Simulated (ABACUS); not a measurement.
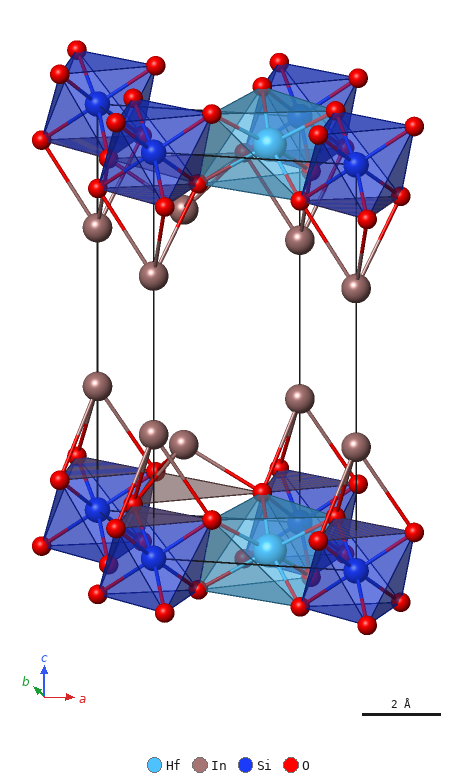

*The input geometry (polyhedral view of the cell of the calculation, seen slightly off an axis; polyhedra are completed across the faces of the cell).*

Single-point calculation at one volume of an equation of state, with input and output: HfIn₄SiO₆ (part 1 of 3)

- system: HfIn₄SiO₆ (12 atoms in the cell)
- method: Kohn-Sham DFT of a periodic cell, PBEsol, PseudoDojo NC SR 0.5 PBE standard, no spin polarisation (ABACUS 3.10.1)

The structure was built on a prototype by a generator; it need not be a known phase. It belongs to a series of runs on one base structure; here: volume scaled by 1.06.

What the program printed:
```
ABACUS v3.10.1

               Atomic-orbital Based Ab-initio Computation at UStc

 ------------------------------------------------------------------------------------

 READING GENERAL INFORMATION
                           global_out_dir = OUT.HfIn4SiO6/
                           global_in_card = INPUT
                               pseudo_dir = ./
                              orbital_dir =
                                    DSIZE = 4
                                    GSIZE = 1

 READING UNITCELL INFORMATION
                                    ntype = 4
                  lattice constant (Bohr) = 1.88973
              lattice constant (Angstrom) = 1

 READING ATOM TYPE 1
                               atom label = Hf
                      L=0, number of zeta = 1
                      L=1, number of zeta = 1
                      L=2, number of zeta = 1
             number of atom for this type = 1

 READING ATOM TYPE 2
                               atom label = In
                      L=0, number of zeta = 1
                      L=1, number of zeta = 1
                      L=2, number of zeta = 1
             number of atom for this type = 4

 READING ATOM TYPE 3
                               atom label = Si
                      L=0, number of zeta = 1
                      L=1, number of zeta = 1
                      L=2, number of zeta = 1
             number of atom for this type = 1

 READING ATOM TYPE 4
                               atom label = O
                      L=0, number of zeta = 1
                      L=1, number of zeta = 1
                      L=2, number of zeta = 1
             number of atom for this type = 6

                        TOTAL ATOM NUMBER = 12
DIRECT COORDINATES
    atom                   x                   y                   z     mag                  vx                  vy                  vz
taud_Hf1            0.6666700000        0.3333300000        0.0000000000  0.0000        0.0000000000        0.0000000000        0.0000000000
taud_In1            0.0000000000        0.0000000000        0.3044600000  0.0000        0.0000000000        0.0000000000        0.0000000000
taud_In2            0.0000000000        0.0000000000        0.6955400000  0.0000        0.0000000000        0.0000000000        0.0000000000
taud_In3            0.3333300000        0.6666700000        0.7891900000  0.0000        0.0000000000        0.0000000000        0.0000000000
taud_In4            0.3333300000        0.6666700000        0.2108100000  0.0000        0.0000000000        0.0000000000        0.0000000000
taud_Si1            0.0000000000        0.0000000000        0.0000000000  0.0000        0.0000000000        0.0000000000        0.0000000000
taud_O1            0.9730000000        0.7049600000        0.8997200000  0.0000        0.0000000000        0.0000000000        0.0000000000
taud_O2            0.2950400000        0.0270000000        0.1002800000  0.0000        0.0000000000        0.0000000000        0.0000000000
taud_O3            0.2950400000        0.2680400000        0.8997200000  0.0000        0.0000000000        0.0000000000        0.0000000000
taud_O4            0.7319600000        0.7049600000        0.1002800000  0.0000        0.0000000000        0.0000000000        0.0000000000
taud_O5            0.7319600000        0.0270000000        0.8997200000  0.0000        0.0000000000        0.0000000000        0.0000000000
taud_O6            0.9730000000        0.2680400000        0.1002800000  0.0000        0.0000000000        0.0000000000        0.0000000000

                          Volume (Bohr^3) = 1821.81
                             Volume (A^3) = 269.964

 Lattice vectors: (Cartesian coordinate: in unit of a_0)
             +2.69047            -4.66003                  +0
             +2.69047            +4.66003                  +0
                   +0                  +0            +10.7661
 Reciprocal vectors: (Cartesian coordinate: in unit of 2 pi/a_0)
            +0.185841           -0.107295                  +0
            +0.185841           +0.107295                  -0
                   -0                  -0          +0.0928838
 The esolver type has been set to : ksdft_pw

                PAO radial cut off (Bohr) = 7

 Read in pseudopotential file is Hf.upf
                     pseudopotential type = NC
          exchange-correlation functional = PBE
                 nonlocal core correction = 1
                        valence electrons = 12
                                     lmax = 3
                           number of zeta = 4
                     number of projectors = 8
                           L of projector = 0
                           L of projector = 0
                           L of projector = 1
                           L of projector = 1
                           L of projector = 2
                           L of projector = 2
                           L of projector = 3
                           L of projector = 3
 XC functional updated to : pbesol
          exchange-correlation functional = PBESOL
                PAO radial cut off (Bohr) = 7

 Read in pseudopotential file is In.upf
                     pseudopotential type = NC
          exchange-correlation functional = PBE
                 nonlocal core correction = 1
                        valence electrons = 13
                                     lmax = 2
                           number of zeta = 3
                     number of projectors = 6
                           L of projector = 0
                           L of projector = 0
                           L of projector = 1
                           L of projector = 1
                           L of projector = 2
                           L of projector = 2
 XC functional updated to : pbesol
          exchange-correlation functional = PBESOL
                PAO radial cut off (Bohr) = 7

 Read in pseudopotential file is Si.upf
                     pseudopotential type = NC
          exchange-correlation functional = PBE
                 nonlocal core correction = 1
                        valence electrons = 4
                                     lmax = 2
                           number of zeta = 2
                     number of projectors = 6
                           L of projector = 0
                           L of projector = 0
                           L of projector = 1
                           L of projector = 1
                           L of projector = 2
                           L of projector = 2
 XC functional updated to : pbesol
          exchange-correlation functional = PBESOL
                PAO radial cut off (Bohr) = 7

 Read in pseudopotential file is O.upf
                     pseudopotential type = NC
          exchange-correlation functional = PBE
                 nonlocal core correction = 1
                        valence electrons = 6
                                     lmax = 2
                           number of zeta = 2
                     number of projectors = 5
                           L of projector = 0
                           L of projector = 0
                           L of projector = 1
                           L of projector = 1
                           L of projector = 2
 XC functional updated to : pbesol
          exchange-correlation functional = PBESOL
     initial pseudo atomic orbital number = 74

 SETUP THE ELECTRONS NUMBER
            electron number of element Hf = 12
      total electron number of element Hf = 12
            electron number of element In = 13
      total electron number of element In = 52
            electron number of element Si = 4
      total electron number of element Si = 4
             electron number of element O = 6
       total electron number of element O = 36
            AUTOSET number of electrons:  = 104
                           occupied bands = 52
                                   NBANDS = 63
                                   NLOCAL = 108

%%%%%%%%%%%%%%%%%%%%%%%%%%%%%%%%%%%%%%%%%%%%%%%%%%%%%%%%%%%%%%%%%%%%%%%%%%%%%%%%%%%%%%%%%%%%%%%%%%%%%%%%%%
 Warning: the number of valence electrons in pseudopotential > 4 for Hf: [Xe] 4f14 5d2 6s2
 Warning: the number of valence electrons in pseudopotential > 3 for In: [Kr] 4d10 5s2 5p1
 Pseudopotentials with additional electrons can yield (more) accurate outcomes, but may be less efficient.
 If you're confident that your chosen pseudopotential is appropriate, you can safely ignore this warning.
%%%%%%%%%%%%%%%%%%%%%%%%%%%%%%%%%%%%%%%%%%%%%%%%%%%%%%%%%%%%%%%%%%%%%%%%%%%%%%%%%%%%%%%%%%%%%%%%%%%%%%%%%%

 SETUP THE PLANE WAVE BASIS
 energy cutoff for charge/potential (unit:Ry) = 336
            fft grid for charge/potential = [ 60, 60, 120 ]
                        fft grid division = [ 1, 1, 1 ]
        big fft grid for charge/potential = [ 60, 60, 120 ]
                                     nbxx = 432000
                                     nrxx = 432000

 SETUP PLANE WAVES FOR CHARGE/POTENTIAL
                    number of plane waves = 189689
                         number of sticks = 2395

 PARALLEL PW FOR CHARGE/POTENTIAL
     PROC   COLUMNS(POT)             PW
        1           2395         189689
 --------------- sum -------------------
        1           2395         189689
                            number of |g| = 24979
                                  max |g| = 30.3924
                                  min |g| = 0

----------- Double Check Mixing Parameters Begin ------------
mixing_type: broyden
mixing_beta: 0.7
mixing_gg0: 1
mixing_gg0_min: 0.1
mixing_ndim: 8
----------- Double Check Mixing Parameters End ------------

 LATTICE VECTORS: (CARTESIAN COORDINATE: IN UNIT OF A0)
             +2.69047            -4.66003                  +0
             +2.69047            +4.66003                  +0
                   +0                  +0            +10.7661
                       right hand lattice = 1
                                   NORM_A = 5.38094
                                   NORM_B = 5.38094
                                   NORM_C = 10.7661
                           ALPHA (DEGREE) = 90
                           BETA  (DEGREE) = 90
                           GAMMA (DEGREE) = 120

 The lattice vectors have been changed (STRU_SIMPLE.cif)

(for optimal symmetric configuration:)
                             BRAVAIS TYPE = 4
                     BRAVAIS LATTICE NAME = 04. Hexagonal cell
                                    ibrav = 4
                                    IBRAV = 4
                                  BRAVAIS = HEXAGONAL CELL
                       LATTICE CONSTANT A = 5.38094
                                C/A RATIO = 2.00079
Original cell was already a primitive cell.
                        ROTATION MATRICES = 24
              PURE POINT GROUP OPERATIONS = 2
                   SPACE GROUP OPERATIONS = 2
                                       C2 = 1
                                       C3 = 0
                                       C4 = 0
                                       C6 = 0
                                       S1 = 0
                                       S3 = 0
                                       S4 = 0
                                       S6 = 0
                              POINT GROUP = C_2
                                       C2 = 1
                                       C3 = 0
                                       C4 = 0
                                       C6 = 0
                                       S1 = 0
                                       S3 = 0
                                       S4 = 0
                                       S6 = 0
               POINT GROUP IN SPACE GROUP = C_2

 SETUP K-POINTS
                                    nspin = 1
                   Input type of k points = Monkhorst-Pack(Gamma)
                                   nkstot = 32
                       right hand lattice = 1
(for reciprocal lattice: )
                             BRAVAIS TYPE = 4
                     BRAVAIS LATTICE NAME = 04. Hexagonal cell
                                    ibrav = 4
                       right hand lattice = 1
(for k-lattice: )
                             BRAVAIS TYPE = 4
                     BRAVAIS LATTICE NAME = 04. Hexagonal cell
                                    ibrav = 4
                       right hand lattice = 1
                        ROTATION MATRICES = 24
                               nkstot_ibz = 14
K-POINTS REDUCTION ACCORDING TO SYMMETRY
     IBZ    DIRECT_X    DIRECT_Y    DIRECT_Z  WEIGHT  ibz2bz
       1  0.00000000  0.00000000  0.00000000  0.0312       0
       2  0.25000000  0.00000000  0.00000000  0.1250       1
       3  0.50000000  0.00000000  0.00000000  0.0625       2
       4  0.25000000  0.25000000  0.00000000  0.0625       5
       5  0.50000000  0.25000000  0.00000000  0.1250       6
       6 -0.25000000  0.25000000  0.00000000  0.0625       7
       7  0.50000000  0.50000000  0.00000000  0.0312      10
       8  0.00000000  0.00000000  0.50000000  0.0312      16
       9  0.25000000  0.00000000  0.50000000  0.1250      17
      10  0.50000000  0.00000000  0.50000000  0.0625      18
      11  0.25000000  0.25000000  0.50000000  0.0625      21
      12  0.50000000  0.25000000  0.50000000  0.1250      22
      13 -0.25000000  0.25000000  0.50000000  0.0625      23
      14  0.50000000  0.50000000  0.50000000  0.0312      26

                               nkstot now = 14
[... K-POINTS DIRECT COORDINATES: 14 rows ...]

           k-point number in this process = 4
       minimum distributed K point number = 3
[... stars of the k points ...]

[... K-POINTS CARTESIAN COORDINATES: 4 rows ...]

[... K-POINTS DIRECT COORDINATES: 4 rows ...]

 SETUP PLANE WAVES FOR WAVE FUNCTIONS
     energy cutoff for wavefunc (unit:Ry) = 84
              fft grid for wave functions = [ 60, 60, 120 ]
                    number of plane waves = 26593
                         number of sticks = 649
```

Cost: the PBEsol equation of state behind this (12 atoms in its input) took 1.9 min of wall time on 4 MPI ranks of AMD EPYC 9R45 (Zen 5). The host was shared with other jobs.
